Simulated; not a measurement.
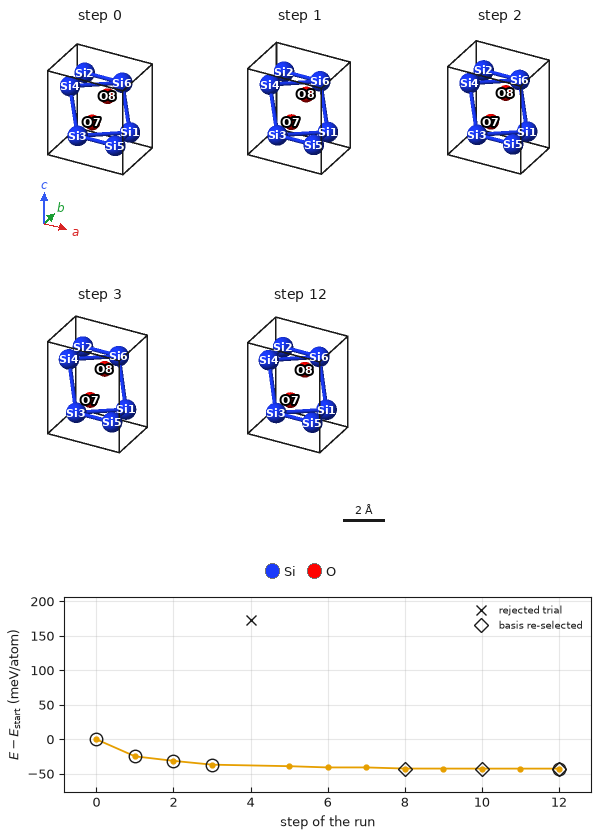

Frames of a relaxation of solid Si₃O (built on the Ni3Sn (D0_19)_194 type), marked on the history of the run. Style: ball-and-stick. Shown: the cell of the calculation, slightly off an axis.

Case: Ni3Sn (D0_19) type (P6_3/mmc, No. 194).

These are results of DFT PBE, scalar-relativistic, plane waves, PAW, not measurements.

The input:
```yaml
crystal:
  lattice:
    - [5.3414368932, 0.0, 0.0]
    - [-2.6707184466, 4.6258200422, 0.0]
    - [0.0, 0.0, 4.2873272495]
  atoms:
    - { symbol: Si, position: [0.833, 0.666, 0.25] }
    - { symbol: Si, position: [0.167, 0.833, 0.75] }
    - { symbol: Si, position: [0.334, 0.167, 0.25] }
    - { symbol: Si, position: [0.167, 0.334, 0.75] }
    - { symbol: Si, position: [0.833, 0.167, 0.25] }
    - { symbol: Si, position: [0.666, 0.833, 0.75] }
    - { symbol: O, position: [0.3333333333, 0.6666666667, 0.25] }
    - { symbol: O, position: [0.6666666667, 0.3333333333, 0.75] }
basis:
  ecutwfc: 420
kpoints:
  mp_grid: { grid: [12, 12, 10] }
hamiltonian:
  xc: pbe
scf:
  occupations: { method: gaussian, width: 0.1 }
output:
  forces: true
  stress: true
  eigenvalues: true
relax:
  adjacent_minimum: "off"
  f_tol: 0.01
  max_steps: 80
  cell: { stress_tol: 0.05 }
```

Run as
```bash
dft run input.yaml --threads 1 --pin off --max-ram 2560MiB --backend cpu --events-out ev --progress --plain --runs-dir out
```

**What happens along the run?**

The largest moves relative to the cell, 0.013 Å, are those of Si1, Si2, Si3, Si4, Si5 and Si6. Si1 goes along [1 2 0]. O stays in place. Cell: a = b 5.341 → 5.110 Å (−4.3 %), c 4.287 → 4.648 Å (+8.4 %). Volume −0.8 %. Among the contacts that change: Si1–Si3 2.676 → 2.538 Å, Si1–Si2 2.642 → 2.747 Å, Si1–Si3 (another image) 2.665 → 2.572 Å. The space group stays P6_3/mmc (No. 194). The energy falls by 42.4 meV per atom in 8 accepted moves (12 points after the start). Largest force component: 0.52 eV/Å at the start, 0.00021 eV/Å at the end. Pressure: −1.24 GPa at the start and 0.00 GPa at the end. The line search rejected the trial step at point 4 of the run, counted from 0. At 3 points the geometry stayed and the basis and grid were re-selected for the new cell (energy shift of 1.6 meV per atom at most each time). Cost: 3.7 min on 1 thread of Intel(R) Xeon(R) Platinum 8375C CPU @ 2.90GHz (Ice Lake), on a shared host, peak memory 0.59 GiB. Energy changes below include the shifts from bases selected anew. From step 0 to 1: Si atoms move most (0.02 Å), volume −1.7 %, energy −24.6 meV per atom. From step 1 to 2: volume +0.3 %, energy −6.6 meV per atom. From step 2 to 3: Si atoms move most (0.02 Å), volume +0.9 %, energy −5.5 meV per atom. From step 3 to 12: volume −0.3 %, energy −5.7 meV per atom.
